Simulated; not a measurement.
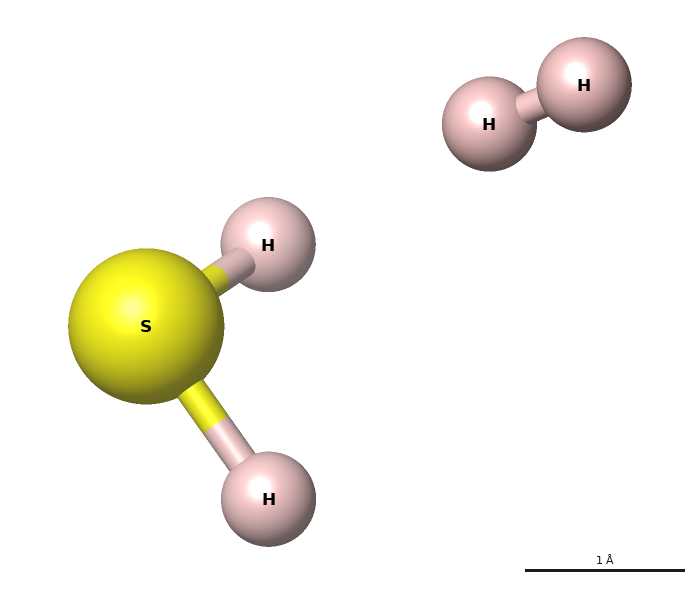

Rendered structure (ball-and-stick style). Every bond is drawn as one stick, whatever its order.

The geometry was computed by an optimisation with PBE0-D4/def2-TZVP. No frequency run is at hand to confirm it as a minimum.

Question: Give the formula.

Answer: H4S, 5 atoms: 4 hydrogen and 1 sulfur. Judged by distances it falls into 2 fragments: H2S, H2.

Question: What is the point group of this geometry?

Answer: Cs.

Question: How many sets of symmetry-equivalent atoms are there?

Answer: 4: 1 S, 2 H, 1 H, 1 H.

Question: How many bonds of each kind are drawn?

Answer: 2 S–H, 1 H–H.

The PBE0-D4/def2-TZVP relaxation behind this (5 atoms in its input) took 4.4 s (wall time) on 2 threads of Arm Neoverse V1. The host was shared, so the time is rough. The program was a development build.
